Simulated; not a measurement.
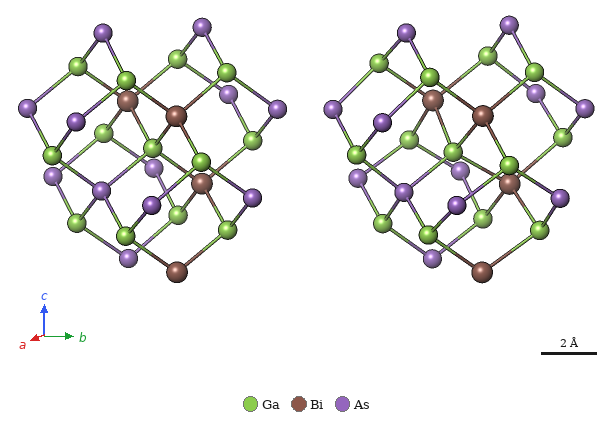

Two geometries of crystalline Ga32Bi6As26 (a generated structure, set up in P1), drawn at one scale. One is the start of a relaxation, the other its converged end. Style: ball-and-stick. Shown: the atoms within 5.0 Å of the atom that moves most (axes of the cell of the calculation (origin shifted)), slightly off an axis.

Level of theory: DFT, PBEsol, PAW, plane waves. (plane-wave cutoff 420 eV; k-point mesh 1 × 1 × 1; mesh shifted by (0.25, 0.25, 0.25); no spin polarisation; cell relaxed at fixed shape; force threshold 0.03 eV/Å; at most 80 steps)

Which of the two is the end point?

Answer. The right one is the relaxed one. The largest move relative to the cell is that of a Ga atom, 0.26 Å roughly along [1 −1 −1]. Largest moves by element: Ga 0.26 Å, As 0.15 Å, Bi 0.07 Å. The drawn cell changes as follows: a = b = c 11.578 → 11.563 Å (−0.1 %); the volume changes by −0.4 %. Among the contacts that change: Bi–Ga 2.464 → 2.670 Å, Bi–Ga 2.489 → 2.691 Å, Bi–Ga 2.479 → 2.658 Å, Bi–Ga 2.504 → 2.677 Å. Among the angles between lasting bonds that change: Bi–Ga–Bi 111.3° → 104.1°, Bi–Ga–As 107.3° → 114.5°, Ga–Bi–Ga 108.7° → 101.6°. The space group stays P1 (No. 1). The energy falls by 57.5 meV per atom in 5 geometry steps. Largest force component: 2.1 eV/Å at the start, 0.013 eV/Å at the end. The pressure goes from 0.64 to 0.00 GPa.

Run time: the run behind this (64 atoms in its input) took 6.9 s of wall time on one NVIDIA GB200 GPU, with 8 threads of Arm Neoverse V2. The command was `dft run in.yaml --threads 8 --pin off --max-ram 118750MiB --runs-dir r --events-out ev --progress --plain --backend cuda --devices 0, --max-vram 170GiB`. The host was shared, so the time is rough. The program was a development build.
